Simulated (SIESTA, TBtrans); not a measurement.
# 17 atomic layers of Ge(001), Ge-terminated, between Pd(100) leads (relaxed at zero bias, lead layers held): electron transport

Aim: how much does the transmission of 17 atomic layers of Ge(001), Ge-terminated, between Pd(100) leads (relaxed at zero bias, lead layers held) hang on the level of theory, and what does each level cost? The current runs along the third cell vector; the first and last atoms are layers of the leads.

Program: SIESTA 5.4.2 and TBtrans 5.4.2. Level of theory: PBE, numerical atomic orbitals (DZP), PseudoDojo norm-conserving files converted to PSML; other levels are named step by step, in the first sound run; inputs show where later runs differ. Results are calculated unless marked as measured.

In doubt: a PseudoDojo file used here is known to give poor structures and forces, which bears on pressures, cells, forces and phonons.

## Step 1: Starting point

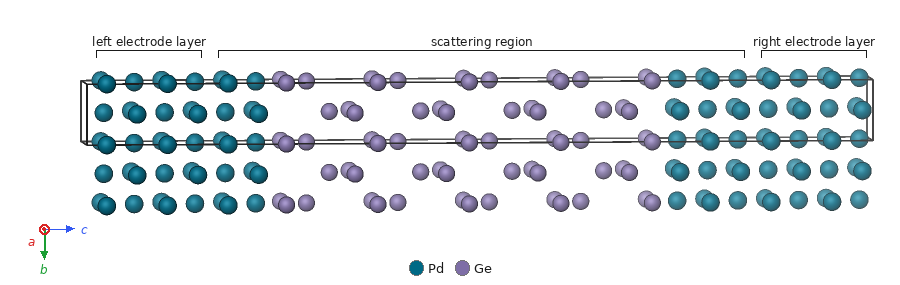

Start, viewed from the side, with the c axis across the page; palladium blue, germanium purple. 1×2×1 cells are drawn. Some periodic images of atoms are drawn too.

The cell holds 43 atoms: 26 Pd and 17 Ge. Cell: a = 3.940 Å, b = 3.940 Å, c = 50.961 Å, α = 90.0°, β = 90.0°, γ = 90.0°. Regions: left electrode layer, 8 atoms (8 Pd); scattering region, 27 atoms (10 Pd and 17 Ge); right electrode layer, 8 atoms (8 Pd). The structure's axis is c.

## Step 2: Relaxation with the leads held

The cell was put together by a script, and a conductance hangs on how the channel binds, so the channel relaxes first, in a cell of fixed length. The input lists the atoms that are held; the electrode layers are among them, since they must match the electrode run.

File RELAX.fdf:

```
SystemLabel RELAX
NumberOfAtoms 43
NumberOfSpecies 2
%block ChemicalSpeciesLabel
  1 46 Pd
  2 32 Ge
%endblock ChemicalSpeciesLabel
LatticeConstant 1.0 Ang
%block LatticeVectors
  3.940000 0.000000 0.000000
  0.000000 3.940000 0.000000
  0.000000 0.000000 50.961237
%endblock LatticeVectors
AtomicCoordinatesFormat Ang
%block AtomicCoordinatesAndAtomicSpecies
  0.000000 0.000000 0.985000 1
  1.970000 1.970000 0.985000 1
  1.970000 0.000000 2.955000 1
  0.000000 1.970000 2.955000 1
  0.000000 0.000000 4.925000 1
  1.970000 1.970000 4.925000 1
  1.970000 0.000000 6.895000 1
  0.000000 1.970000 6.895000 1
  0.000000 0.000000 8.865000 1
  1.970000 1.970000 8.865000 1
  1.970000 0.000000 10.835000 1
  0.000000 1.970000 10.835000 1
  0.000000 0.000000 12.637221 2
  1.970000 0.000000 14.119521 2
  1.970000 1.970000 15.601820 2
  0.000000 1.970000 17.084120 2
  0.000000 0.000000 18.566420 2
  1.970000 0.000000 20.048719 2
  1.970000 1.970000 21.531019 2
  0.000000 1.970000 23.013319 2
  0.000000 0.000000 24.495618 2
  1.970000 0.000000 25.977918 2
  1.970000 1.970000 27.460218 2
  0.000000 1.970000 28.942517 2
  0.000000 0.000000 30.424817 2
  1.970000 0.000000 31.907117 2
  1.970000 1.970000 33.389416 2
  0.000000 1.970000 34.871716 2
  0.000000 0.000000 36.354016 2
  1.970000 0.000000 38.156237 1
  0.000000 1.970000 38.156237 1
  0.000000 0.000000 40.126237 1
  1.970000 1.970000 40.126237 1
  1.970000 0.000000 42.096237 1
  0.000000 1.970000 42.096237 1
  0.000000 0.000000 44.066237 1
  1.970000 1.970000 44.066237 1
  1.970000 0.000000 46.036237 1
  0.000000 1.970000 46.036237 1
  0.000000 0.000000 48.006237 1
  1.970000 1.970000 48.006237 1
  1.970000 0.000000 49.976237 1
  0.000000 1.970000 49.976237 1
%endblock AtomicCoordinatesAndAtomicSpecies
XC.Functional GGA
XC.Authors PBE
PAO.BasisSize DZP
PAO.EnergyShift 0.01 Ry
PAO.SplitNorm 0.15
Mesh.Cutoff 200 Ry
ElectronicTemperature 1200 K
Spin non-polarized
MaxSCFIterations 100
SCF.MustConverge false
SCF.DM.Tolerance 0.001
SCF.H.Tolerance 0.01 eV
SCF.Mixer.Method Pulay
SCF.Mixer.Weight 0.1
SCF.Mixer.History 8
WriteMullikenPop 1
%block kgrid.MonkhorstPack
  4 0 0 0.0
  0 4 0 0.0
  0 0 1 0.0
%endblock kgrid.MonkhorstPack
Diag.ParallelOverK true
MD.TypeOfRun Broyden
MD.Steps 14
MD.MaxForceTol 0.1 eV/Ang
MD.MaxDispl 0.15 Ang
Geometry.Must.Converge false
WriteForces true
WriteMDXmol true
%block Geometry.Constraints
  atom [1 -- 8]
  atom [36 -- 43]
%endblock Geometry.Constraints
```

On the command line:

```
$ OMP_NUM_THREADS=1 mpirun -n 4 siesta RELAX.fdf > relax.out
```

What it wrote:

```text
[set-up: chosen lines alone; mixer, timer, moment and ruler lines and repeats of a warning are left out throughout]
                           *  WELCOME TO SIESTA  *
reinit: Reading from file RELAX.fdf
reinit: System Label: RELAX
Semicore shell(s) with  8 electrons included in the valence for Pd
Semicore shell(s) with 10 electrons included in the valence for Ge
%block PAO.Basis                 # Define Basis set
# WARNING: This information might be incomplete!
Pd                    5                    # Species label, number of l-shells
 n=4   0   1                         # n, l, Nzeta
   2.568
   1.000
 n=5   0   2                         # n, l, Nzeta
   7.504      5.540
   1.000      1.000
 n=4   1   1                         # n, l, Nzeta
   2.914
   1.000
 n=5   1   1                         # n, l, Nzeta
   7.504
   1.000
 n=4   2   2                         # n, l, Nzeta
   4.908      3.224
   1.000      1.000
Ge                    4                    # Species label, number of l-shells
 n=4   0   2                         # n, l, Nzeta
   5.264      3.748
   1.000      1.000
 n=4   1   2                         # n, l, Nzeta
   6.996      5.083
   1.000      1.000
 n=3   2   1                         # n, l, Nzeta
   2.782
   1.000
 n=4   2   1                         # n, l, Nzeta
   6.996
   1.000
%endblock PAO.Basis
siesta: System type = bulk
initatomlists: Number of atoms, orbitals, and projectors:     43   800   774
redata: Spin configuration                          = none
redata: Mesh Cutoff                                 =   200.0000 Ry
redata: Max. number of SCF Iter                     =      100
Total number of electrons:   706.000000
siesta: k-grid: Number of k-points = 11
  [ 1 -- 8 ]
  [ 36 -- 43 ]
                        Begin Broyden opt. move =      0
Attempting to read DM from file... Failed...
InitMesh: MESH = 36 x 36 x 450 = 583200
InitMesh: Mesh cutoff (required, used) =   200.000   215.500 Ry
[...]
iscf     Eharris(eV)        E_KS(eV)     FreeEng(eV)     dDmax    Ef(eV) dHmax(eV)
   scf:    1  -135339.900447  -136568.023784  -136569.582373  0.914900 -4.693119178.232320
   scf:    2  2648797.689295   777314.966685   777314.168058 47.470849  3.120894**********
   scf:    3   -98728.185898  -135992.556515  -135993.701526 47.433574 -3.985888251.779984
   scf:    4  -137262.447180  -137056.952760  -137058.628601  0.306291 -4.475138 69.937482
   scf:    5  -137039.287462  -137069.902729  -137071.506693  0.075806 -4.510286 55.961937
   scf:    6  -136973.992171  -137046.776703  -137048.382393  0.037308 -4.510376 79.263910
   scf:    7  -137093.048039  -137089.651580  -137091.266535  0.046917 -4.510487 51.234012
   scf:    8  -137116.932915  -137105.953092  -137107.595349  0.039624 -4.504891 39.407620
   scf:    9  -137115.191196  -137113.407222  -137115.054860  0.025530 -4.504470 34.928489
   scf:   10  -137123.009570  -137120.075740  -137121.721038  0.024317 -4.509596 24.852913
   scf:   11  -137128.990252  -137129.692972  -137131.335058  0.047823 -4.530091  4.498228
   scf:   12  -137129.167047  -137129.931924  -137131.572427  0.011479 -4.539754  4.028087
[... 146 or more further cycles, with the geometry moves between them ...]
   scf:    8  -137131.008054  -137130.013522  -137131.577752  0.007056 -4.583800  6.616694
   scf:    9  -137131.163540  -137130.808482  -137132.371603  0.005364 -4.582973  1.990727
   scf:   10  -137130.771256  -137130.863897  -137132.426280  0.002496 -4.582259  1.151918
   scf:   11  -137130.886126  -137130.883126  -137132.445915  0.001482 -4.582283  0.144686
   scf:   12  -137130.878503  -137130.881936  -137132.444816  0.000667 -4.582397  0.305483
   scf:   13  -137130.882714  -137130.883313  -137132.446212  0.000430 -4.582154  0.094268
   scf:   14  -137130.883138  -137130.883234  -137132.446128  0.000054 -4.582168  0.116237
   scf:   15  -137130.883330  -137130.883340  -137132.446350  0.000268 -4.582039  0.046289
   scf:   16  -137130.883302  -137130.883327  -137132.446354  0.000089 -4.582028  0.036975
   scf:   17  -137130.883251  -137130.883298  -137132.446373  0.000124 -4.582004  0.023171
   scf:   18  -137130.883316  -137130.883310  -137132.446378  0.000055 -4.581996  0.019448
   scf:   19  -137130.883266  -137130.883291  -137132.446385  0.000049 -4.581993  0.001711
SCF Convergence by DM+H criterion
max |DM_out - DM_in|         :     0.0000487263
max |H_out - H_in|      (eV) :     0.0017110130
SCF cycle converged after 19 iterations
[...]
siesta: E_KS(eV) =          -137130.8833
[...]
Max    0.069326    constrained
[...]
outcoor: Relaxed atomic coordinates (Ang):
[...]
siesta: Final energy (eV):
siesta:  Band Struct. =  -20592.099947
siesta:       Kinetic =   63181.957187
siesta:       Hartree =  347262.674331
siesta:         Edftu =       0.000000
siesta:       Eso     =       0.000000
siesta:    Ext. field =       0.000000
siesta:         Exch. =  -23682.514946
siesta:         Corr. =   -1380.547760
siesta:     Bulk bias =       0.000000
siesta:   Exch.-corr. =  -25063.062706
siesta:  Ion-electron = -759185.806814
siesta:       Ion-ion =  236673.354711
siesta:       Ekinion =       0.000000
siesta: D3 dispersion =       0.000000
siesta:         Total = -137130.883291
siesta:         Fermi =      -4.581993
[...]
WARNING: BASIS_ENTHALPY and BASIS_HARRIS_ENTHALPY files are deprecated. They will be removed in future releases.
[...]
Job completed
Job completed
```

The job ended after 43 min (4 MPI ranks of Intel Xeon Platinum 8175M at 2.50GHz (Skylake/Cascade Lake), shared host; peak memory 1.6 GiB).

The steps of the relaxation:

```csv
step,energy less that of the first step (eV)
1,0.0000
2,-0.2136
3,-0.5601
4,-0.5611
5,-0.5817
6,-0.5788
```

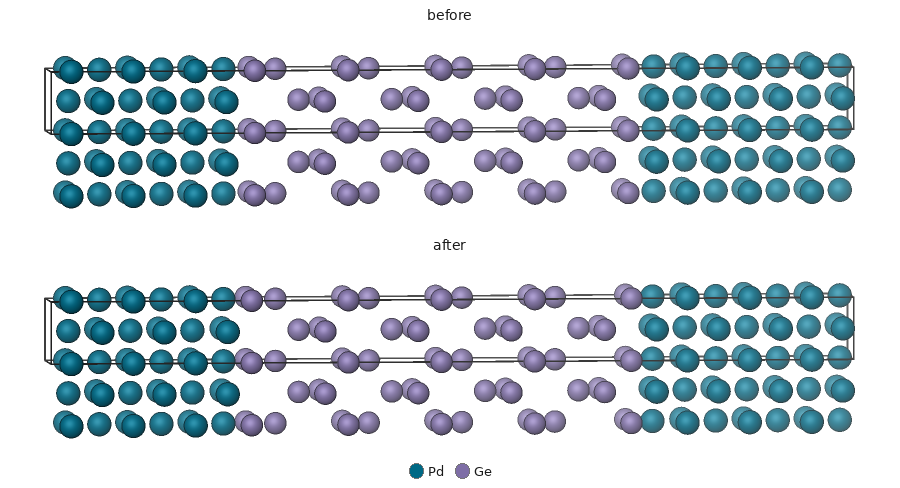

Before and after, at one scale.

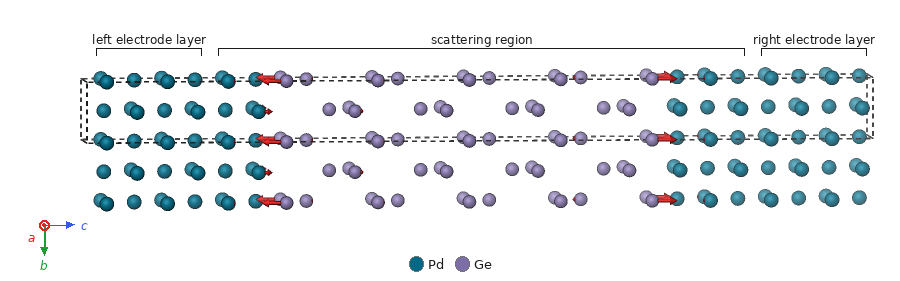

Displacements in the relaxation, exaggerated; the longest in the cell stands for 0.20 Å. 1×2×1 cells are drawn. Some periodic images of atoms are drawn too.

The atoms that moved most (Å):

```csv
atom,dx,dy,dz,length
Ge29,0.000,0.000,0.195,0.195
Ge13,0.000,0.000,-0.193,0.193
Pd12,0.000,0.000,0.080,0.080
Pd30,0.000,0.000,-0.078,0.078
Ge16,0.000,0.000,0.031,0.031
Ge26,0.000,0.000,-0.028,0.028
Pd9,0.000,0.000,0.017,0.017
Pd32,0.000,0.000,-0.015,0.015
```

This step gave:

| Quantity | Value |
| --- | --- |
| free energy | -137132.4464 eV |
| Fermi energy | -4.582 eV |
| orbitals | 800 |
| largest force component on a free atom | 0.06933 eV/Å |
| geometry steps | 7 |

The path lists 6 of the run's 7 geometries; the energy of the last one is missing from the table. From the first geometry to the last the energy changes by -0.587 eV.

## Step 3: One principal layer of the lead

This step: PBE, numerical atomic orbitals (DZP), PseudoDojo norm-conserving files converted to PSML; periodic bulk run (SIESTA 5.4.2).

System of this step: principal layer of the lead. The cell holds 8 atoms: 8 Pd. Its edges and angles: a = 3.940 Å, b = 3.940 Å, c = 7.880 Å, α = 90.0°, β = 90.0°, γ = 90.0°. The structure's axis is c.

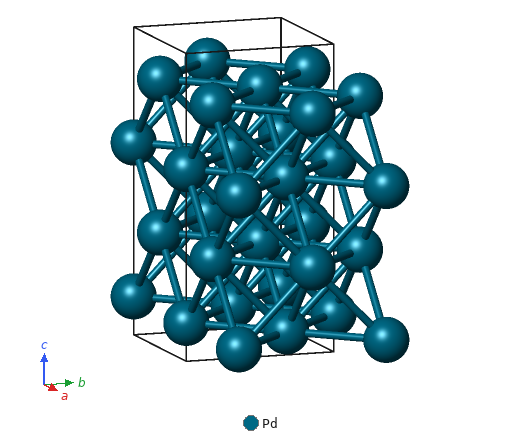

The cell of this step (palladium blue). 2×1×1 cells are drawn. Some periodic images of atoms are drawn too.

The half-infinite leads enter through self-energies, which come from the Hamiltonian of one bulk principal layer. This run also gives the lead's Fermi level, to which the junction is matched.

File ELEC.fdf:

```
SystemLabel ELEC
NumberOfAtoms 8
NumberOfSpecies 2
%block ChemicalSpeciesLabel
  1 46 Pd
  2 32 Ge
%endblock ChemicalSpeciesLabel
LatticeConstant 1.0 Ang
%block LatticeVectors
  3.940000 0.000000 0.000000
  0.000000 3.940000 0.000000
  0.000000 0.000000 7.880000
%endblock LatticeVectors
AtomicCoordinatesFormat Ang
%block AtomicCoordinatesAndAtomicSpecies
  0.000000 0.000000 0.985000 1
  1.970000 1.970000 0.985000 1
  1.970000 0.000000 2.955000 1
  0.000000 1.970000 2.955000 1
  0.000000 0.000000 4.925000 1
  1.970000 1.970000 4.925000 1
  1.970000 0.000000 6.895000 1
  0.000000 1.970000 6.895000 1
%endblock AtomicCoordinatesAndAtomicSpecies
XC.Functional GGA
XC.Authors PBE
PAO.BasisSize DZP
PAO.EnergyShift 0.01 Ry
PAO.SplitNorm 0.15
Mesh.Cutoff 300 Ry
ElectronicTemperature 300 K
Spin non-polarized
MaxSCFIterations 200
SCF.MustConverge true
SCF.DM.Tolerance 0.0001
SCF.H.Tolerance 0.001 eV
SCF.Mixer.Method Pulay
SCF.Mixer.Weight 0.05
SCF.Mixer.History 10
WriteMullikenPop 1
%block kgrid.MonkhorstPack
  8 0 0 0.0
  0 8 0 0.0
  0 0 12 0.0
%endblock kgrid.MonkhorstPack
Diag.ParallelOverK true
TS.HS.Save true
TS.DE.Save true
```

On the command line:

```
$ OMP_NUM_THREADS=1 mpirun -n 4 siesta ELEC.fdf > periodic.lead.out
```

What it wrote:

```text
[set-up: chosen lines alone; mixer, timer, moment and ruler lines and repeats of a warning are left out throughout]
                           *  WELCOME TO SIESTA  *
reinit: Reading from file ELEC.fdf
reinit: System Label: ELEC
Semicore shell(s) with  8 electrons included in the valence for Pd
Semicore shell(s) with 10 electrons included in the valence for Ge
%block PAO.Basis                 # Define Basis set
# WARNING: This information might be incomplete!
Pd                    5                    # Species label, number of l-shells
 n=4   0   1                         # n, l, Nzeta
   2.568
   1.000
 n=5   0   2                         # n, l, Nzeta
   7.504      5.540
   1.000      1.000
 n=4   1   1                         # n, l, Nzeta
   2.914
   1.000
 n=5   1   1                         # n, l, Nzeta
   7.504
   1.000
 n=4   2   2                         # n, l, Nzeta
   4.908      3.224
   1.000      1.000
Ge                    4                    # Species label, number of l-shells
 n=4   0   2                         # n, l, Nzeta
   5.264      3.748
   1.000      1.000
 n=4   1   2                         # n, l, Nzeta
   6.996      5.083
   1.000      1.000
 n=3   2   1                         # n, l, Nzeta
   2.782
   1.000
 n=4   2   1                         # n, l, Nzeta
   6.996
   1.000
%endblock PAO.Basis
siesta: System type = bulk
initatomlists: Number of atoms, orbitals, and projectors:      8   152   144
redata: Spin configuration                          = none
redata: Mesh Cutoff                                 =   300.0000 Ry
redata: Max. number of SCF Iter                     =      200
Total number of electrons:   144.000000
siesta: k-grid: Number of k-points = 424
Attempting to read DM from file... Failed...
InitMesh: MESH = 48 x 48 x 90 = 207360
InitMesh: Mesh cutoff (required, used) =   300.000   360.524 Ry
[...]
iscf     Eharris(eV)        E_KS(eV)     FreeEng(eV)     dDmax    Ef(eV) dHmax(eV)
   scf:    1   -29450.066745   -29485.292288   -29485.331885  0.466571 -4.824968  2.659064
   scf:    2   -29486.029107   -29485.668581   -29485.708199  0.018758 -4.911695  2.321378
   scf:    3   -29487.309479   -29486.851104   -29486.894308  0.125806 -5.512921  0.027051
   scf:    4   -29486.844147   -29486.848241   -29486.892102  0.005801 -5.543916  0.088212
   scf:    5   -29486.850481   -29486.850116   -29486.894755  0.006351 -5.534620  0.002425
   scf:    6   -29486.848280   -29486.849372   -29486.894193  0.002843 -5.549142  0.050518
   scf:    7   -29486.850559   -29486.850156   -29486.894754  0.002949 -5.534422  0.003205
   scf:    8   -29486.850126   -29486.850141   -29486.894756  0.000171 -5.535404  0.000373
mix: Pulay -- inversion failed, > SVD [rank/size] 4 / 7
   scf:    9   -29486.850151   -29486.850146   -29486.894756  0.000036 -5.535517  0.000169
SCF Convergence by DM+H criterion
max |DM_out - DM_in|         :     0.0000364095
max |H_out - H_in|      (eV) :     0.0001686488
SCF cycle converged after 9 iterations
[...]
siesta: E_KS(eV) =           -29486.8501
[...]
Max    0.006461    constrained
[...]
siesta: Final energy (eV):
siesta:  Band Struct. =   -4726.572083
siesta:       Kinetic =    9874.526494
siesta:       Hartree =    5747.681124
siesta:         Edftu =       0.000000
siesta:       Eso     =       0.000000
siesta:    Ext. field =       0.000000
siesta:         Exch. =   -4340.853570
siesta:         Corr. =    -261.008607
siesta:     Bulk bias =       0.000000
siesta:   Exch.-corr. =   -4601.862176
siesta:  Ion-electron =  -22291.705190
siesta:       Ion-ion =  -18215.490399
siesta:       Ekinion =       0.000000
siesta: D3 dispersion =       0.000000
siesta:         Total =  -29486.850146
siesta:         Fermi =      -5.535517
[...]
WARNING: BASIS_ENTHALPY and BASIS_HARRIS_ENTHALPY files are deprecated. They will be removed in future releases.
[...]
Mulliken Atomic Populations:
Atom #   charge [q] valence [e]  Species
     1     0.000000   18.000000  Pd
     2     0.000000   18.000000  Pd
     3     0.000000   18.000000  Pd
     4     0.000000   18.000000  Pd
     5    -0.000000   18.000000  Pd
     6    -0.000000   18.000000  Pd
     7    -0.000000   18.000000  Pd
     8    -0.000000   18.000000  Pd
--------------------
 Total    -0.000000
[...]
Job completed
Job completed
```

It took 52 s on 4 MPI ranks; peak memory 0.88 GiB.

This step gave:

- free energy: -29486.8948 eV
- Fermi energy: -5.536 eV
- orbitals: 152
- largest coupling past the next principal layer: 0 eV

SIESTA lists orbital radii in bohr. The longest on the lead's atoms, 7.50 bohr, is 3.97 Å, so two such orbitals overlap up to 7.94 Å; the nearest atoms of layers two apart are 10.05 Å apart. The projectors of the pseudopotentials let the Hamiltonian reach a little farther than the overlap.

A principal layer may touch only the next one. The stored Hamiltonian has no element past the next layer.

(Continued in part 2 of 3.)

[Logs are printed without paths, hosts, clocks, repeated set-up lines and the standing remarks that a program may print on its own settings, such as how far it seeks lower states.]

[Hosts, paths, dates, database ids (printed as entryN), source tags and the programs' standing remarks are cut or masked in the printed files.]

[The hand estimate by Mott's formula is printed only where it lies within 25 % of the full integral.]
